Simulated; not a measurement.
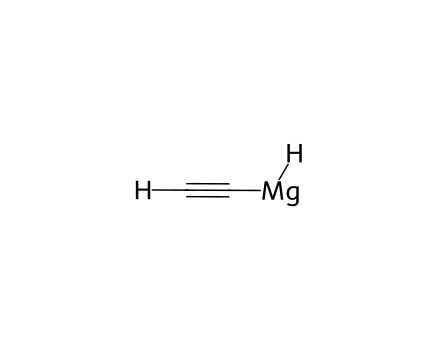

Source: calculation with the program.

Give its SMILES.

C#[C][MgH]

Give the formula, hydrogens included.

C2H2Mg.

An optimisation with PBE0-D4/def2-TZVP gave a structure of which point group?

C∞v.

Timing: the PBE0-D4/def2-TZVP relaxation behind this (5 atoms in its input) needed 6.5 s of wall time on 2 threads of Arm Neoverse V2. The host was shared, and the program was a development build.
